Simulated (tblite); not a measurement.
## Run report: C4H11NiP, saddle-point search

The run: saddle-point search of C4H11NiP (Ni(allyl)Me(PH3)). Method and program: GFN2-xTB saddle search (eigenvector following) and harmonic vibrations, gas phase (tblite 0.8.0).

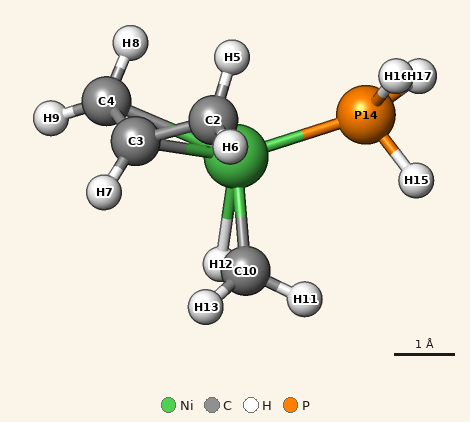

*The input geometry (ball-and-stick view, seen at a tilt; atoms are numbered from 1 in the order of the input). Sticks mark near contacts.*

Bond lengths as drawn: C–C 1.36 to 1.44 Å, C–H 1.08 to 1.12 Å, C–Ni 1.92 to 2.35 Å, H–Ni 2.00 Å, H–P 1.39 Å and Ni–P 2.30 Å.

**Results in brief**

```csv
quantity,value
outcome,converged
total energy,−582.4709 eV
point group,C1
hardware,"1 CPU thread, shared host"
wall time,10 s
peak memory,0.19 GiB
```

**Input file**
```
{"job": {"xc": "GFN2-xTB", "basis": "xTB", "kind": "saddle"}, "charge": 0, "multiplicity": 1}
Ni    -0.371830    -0.251786    -0.169892
C      0.600384     0.874404     1.039692
C      0.414441    -0.353323     1.776369
C     -0.843228    -0.778933     2.075428
H     -0.154290     1.655288     1.185952
H      1.613143     1.254854     0.956860
H      1.278678    -0.970771     2.001793
H     -1.680370    -0.085770     2.055500
H     -1.025319    -1.727772     2.555213
C      1.006742    -1.274968    -1.040699
H      1.287423    -1.047909    -2.071855
H      0.138903    -1.990293    -1.017245
H      1.866565    -1.698719    -0.520816
P     -1.078641     1.205678    -1.798434
H     -0.267186     1.047455    -2.911557
H     -0.636487     2.494625    -1.545515
H     -2.148929     1.647941    -2.570795
```

The first line tells a small driver script what to run in tblite; the rest is the geometry in Å.

Launch command:
```bash
OMP_NUM_THREADS=1 python <driver script> task.json out
```

**Output**
```
step      E/eV     max force
  0    -582.03598   0.5994
  1    -582.05082   0.3923
  2    -582.08634   0.2497
  3    -582.08259   0.3013
  4    -582.06086   0.2788
  5    -582.04372   0.1758
  6    -582.04279   0.3828
  7    -582.03963   0.2050
  8    -582.04855   0.1032
  9    -582.05086   0.1002
 10    -582.05037   0.3724
 11    -582.04818   0.1092
 12    -582.04452   0.1298
 13    -582.04032   0.1213
 14    -582.03413   0.1725
 15    -582.02615   0.0891
 16    -582.02069   0.1308
 17    -582.01285   0.1607
 18    -582.00091   0.1676
 19    -581.98953   0.1834
 20    -581.98510   0.3772
 21    -581.98944   0.3540
 22    -581.99169   0.2721
 23    -581.99501   0.4630
 24    -582.00222   0.6004
 25    -582.01019   0.6187
 26    -582.02158   0.5965
 27    -582.03535   0.5603
 28    -582.05256   0.5180
 29    -582.07465   0.4625
 30    -582.10165   0.3921
 31    -582.13384   0.3141
 32    -582.17335   0.2322
 33    -582.22356   0.1755
 34    -582.26445   0.2311
 35    -582.30826   0.2036
 36    -582.34141   0.1365
 37    -582.37046   0.1581
 38    -582.39811   0.1580
 39    -582.42028   0.2386
 40    -582.43414   0.2003
 41    -582.44568   0.1385
 42    -582.45458   0.1651
 43    -582.46001   0.1558
 44    -582.46149   0.3017
 45    -582.46358   0.1124
 46    -582.46689   0.0687
 47    -582.46845   0.1095
 48    -582.46867   0.1586
 49    -582.47222   0.1762
 50    -582.47161   0.1991
 51    -582.47242   0.0720
 52    -582.47040   0.0787
 53    -582.46976   0.1132
 54    -582.46900   0.0764
 55    -582.46911   0.1225
 56    -582.46973   0.1065
 57    -582.46935   0.0559
 58    -582.47021   0.0485
 59    -582.47025   0.0756
 60    -582.46989   0.1003
 61    -582.47052   0.1017
 62    -582.47083   0.0139
 63    -582.47092   0.0030
lowest wavenumbers (cm-1): -39.2 50.5 77.9 83.9 98.3 103.3
```

**Trajectory as extended XYZ (Å, eV, eV/Å), 6 of the 12 frames kept, from step=0 to step=63**
```
17
Properties=species:S:1:pos:R:3:forces:R:3 step=0 energy=-582.03598
Ni   -0.3718   -0.2518   -0.1699    0.2440  -0.1110  -0.0570
C     0.6004    0.8744    1.0397    0.4830  -0.3500  -0.0590
C     0.4144   -0.3533    1.7764   -0.2770   0.1470   0.0470
C    -0.8432   -0.7789    2.0754   -0.2850   0.1460   0.0720
H    -0.1543    1.6553    1.1860   -0.0140  -0.0130  -0.0180
H     1.6131    1.2549    0.9569    0.0120   0.0010  -0.0130
H     1.2787   -0.9708    2.0018   -0.0080  -0.0040  -0.0040
H    -1.6804   -0.0858    2.0555   -0.0120  -0.0040   0.0100
H    -1.0253   -1.7278    2.5552    0.0030  -0.0080   0.0020
C     1.0067   -1.2750   -1.0407    0.1440   0.2290  -0.0730
H     1.2874   -1.0479   -2.0719    0.0070  -0.0020   0.0090
H     0.1389   -1.9903   -1.0172    0.0160   0.0130  -0.0090
H     1.8666   -1.6987   -0.5208   -0.0100   0.0230   0.0020
P    -1.0786    1.2057   -1.7984   -0.2940  -0.0530   0.0760
H    -0.2672    1.0475   -2.9116   -0.0080  -0.0180   0.0090
H    -0.6365    2.4946   -1.5455    0.0100   0.0000  -0.0080
H    -2.1489    1.6479   -2.5708   -0.0100   0.0020   0.0160
17
Properties=species:S:1:pos:R:3:forces:R:3 step=11 energy=-582.04818
Ni   -0.3084   -0.2611   -0.2674   -0.0030   0.0180  -0.0280
C     0.6005    0.8362    0.9864    0.0450  -0.0140   0.0160
C     0.3967   -0.3462    1.7938   -0.0110  -0.0110   0.0380
C    -0.8309   -0.7952    2.1488   -0.0370   0.0280   0.0130
H    -0.1790    1.6071    1.0950    0.0710   0.0090  -0.0070
H     1.6034    1.2464    0.9407    0.0540  -0.0540   0.0120
H     1.2780   -0.9269    2.0554   -0.0380  -0.0410   0.0170
H    -1.7213   -0.1873    2.0510   -0.0070   0.0720  -0.0190
H    -0.9391   -1.7267    2.6836   -0.0770   0.0440  -0.0330
C     1.0593   -1.2749   -1.0408    0.0300   0.0080  -0.0060
H     1.4344   -1.1042   -2.0503    0.0180   0.0490  -0.0020
H     0.0591   -1.8194   -1.0633    0.0720  -0.0590  -0.0570
H     1.7931   -1.8340   -0.4582    0.0230   0.0590  -0.0240
P    -1.1224    1.2458   -1.8135   -0.0130  -0.0010   0.0090
H    -0.3002    1.0921   -2.9249   -0.0550  -0.0190   0.0190
H    -0.6499    2.5248   -1.5468   -0.0360  -0.0460   0.0060
H    -2.1733    1.7233   -2.5894   -0.0350  -0.0430   0.0460
17
Properties=species:S:1:pos:R:3:forces:R:3 step=22 energy=-581.99169
Ni   -0.2150   -0.2034   -0.4735   -0.0690   0.1790  -0.0760
C     0.5493    0.8061    0.9316    0.0360  -0.0120   0.0360
C     0.3653   -0.3839    1.7432    0.0450  -0.0030   0.1610
C    -0.8013   -0.7957    2.2757   -0.0330   0.0190  -0.0040
H    -0.2320    1.5708    1.0733    0.0580   0.0090   0.0000
H     1.5524    1.2250    0.9194    0.0440  -0.0360   0.0060
H     1.2594   -0.9692    1.9430   -0.0140  -0.0260   0.0250
H    -1.7102   -0.2184    2.2012   -0.0020   0.0490  -0.0350
H    -0.8554   -1.7099    2.8448   -0.0630   0.0310  -0.0430
C     1.1356   -1.3644   -0.9742    0.0090  -0.0260  -0.0090
H     1.6935   -1.2194   -1.9033   -0.0240   0.0230   0.0420
H     0.0538   -1.6970   -1.1763    0.1280  -0.2140  -0.1090
H     1.6593   -2.0666   -0.3222   -0.0130   0.0900  -0.0660
P    -1.0899    1.3537   -1.8703   -0.0260  -0.0030   0.0000
H    -0.3261    1.3211   -3.0325   -0.0310  -0.0260   0.0240
H    -0.7884    2.6830   -1.6140   -0.0190  -0.0260   0.0220
H    -2.2504    1.6682   -2.5659   -0.0250  -0.0270   0.0270
17
Properties=species:S:1:pos:R:3:forces:R:3 step=40 energy=-582.43414
Ni   -0.0193   -0.0622   -0.8573    0.1170  -0.0050   0.0640
C     0.7480    0.4588    0.8505   -0.0900  -0.0170  -0.0200
C     0.2636   -0.5201    1.8316   -0.1790  -0.0170   0.0590
C    -0.9873   -0.5716    2.3031    0.1900  -0.0140  -0.0620
H     0.1930    1.4118    0.9241   -0.0010  -0.0010  -0.0160
H     1.8242    0.6268    0.9164   -0.0070  -0.0140  -0.0060
H     0.9901   -1.2393    2.1910   -0.0260  -0.0270  -0.0030
H    -1.7401    0.1239    1.9705   -0.0210   0.0580   0.0090
H    -1.3020   -1.3162    3.0151    0.0290   0.0350  -0.0200
C     1.3366   -1.3575   -0.9591   -0.0510   0.0110  -0.0830
H     2.0293   -1.0005   -1.7410   -0.0310  -0.0080   0.0380
H     0.6030   -2.0806   -1.3938    0.0620   0.0140   0.0270
H     1.9066   -1.8484   -0.1734   -0.0180   0.0240  -0.0150
P    -1.2595    1.4589   -1.8655   -0.0320   0.0510  -0.0240
H    -0.9333    1.4776   -3.2169   -0.0360   0.0060  -0.0170
H    -1.0284    2.8189   -1.6963   -0.0110  -0.0410   0.0200
H    -2.6245    1.6196   -2.0988    0.1060  -0.0550   0.0500
17
Properties=species:S:1:pos:R:3:forces:R:3 step=51 energy=-582.47242
Ni    0.2426    0.0473   -1.0850    0.0010  -0.0050  -0.0040
C     0.5941    0.4421    0.7944    0.0040  -0.0020   0.0060
C     0.1822   -0.5664    1.7767   -0.0040  -0.0010   0.0020
C    -1.0162   -0.6153    2.3560    0.0000   0.0050  -0.0060
H    -0.0582    1.3321    0.8631    0.0070   0.0000   0.0020
H     1.6465    0.7240    0.9189    0.0000  -0.0050   0.0030
H     0.9284   -1.3001    2.0561   -0.0100   0.0020  -0.0020
H    -1.7918    0.0924    2.1113    0.0070  -0.0010  -0.0010
H    -1.2650   -1.3654    3.0864   -0.0060   0.0040  -0.0060
C     1.3960   -1.4080   -0.9191    0.0190  -0.0380  -0.0080
H     1.8982   -1.2121   -1.8954   -0.0270  -0.0170   0.0500
H     0.6760   -2.2464   -1.0164    0.0510   0.0500   0.0090
H     2.1465   -1.6672   -0.1735   -0.0360   0.0150  -0.0520
P    -1.0708    1.5618   -1.9701   -0.0240   0.0120  -0.0180
H    -1.2059    1.6222   -3.3531   -0.0040   0.0030   0.0340
H    -0.8652    2.9275   -1.8214   -0.0110  -0.0230  -0.0050
H    -2.4373    1.6314   -1.7289    0.0320   0.0020  -0.0030
17
Properties=species:S:1:pos:R:3:forces:R:3 step=63 energy=-582.47092
Ni    0.2493    0.0852   -1.1251    0.0000   0.0000   0.0000
C     0.4716    0.4547    0.7805    0.0000   0.0000  -0.0010
C     0.2194   -0.5674    1.8005    0.0010   0.0000   0.0000
C    -0.9524   -0.7581    2.4029   -0.0010   0.0000   0.0010
H    -0.2968    1.2475    0.8442   -0.0010   0.0020   0.0000
H     1.4798    0.8822    0.8775    0.0020   0.0010   0.0000
H     1.0626   -1.1846    2.0838    0.0020  -0.0020   0.0010
H    -1.8192   -0.1706    2.1487   -0.0020   0.0020  -0.0010
H    -1.0889   -1.5102    3.1601    0.0000  -0.0010   0.0010
C     1.3075   -1.4323   -0.8731   -0.0010   0.0000  -0.0010
H     1.5331   -1.4406   -1.9674   -0.0010   0.0000   0.0010
H     0.6771   -2.2940   -0.6107    0.0010   0.0000   0.0010
H     2.2383   -1.4889   -0.3091    0.0010   0.0010  -0.0010
P    -0.9616    1.6577   -2.0543    0.0000   0.0000   0.0000
H    -1.0761    1.7350   -3.4365    0.0000   0.0000   0.0000
H    -0.7169    3.0140   -1.8914    0.0000   0.0000   0.0000
H    -2.3267    1.7702   -1.8304    0.0000   0.0000   0.0000
```

Hardware: one thread of Arm Neoverse V2. The machine was shared with other jobs.
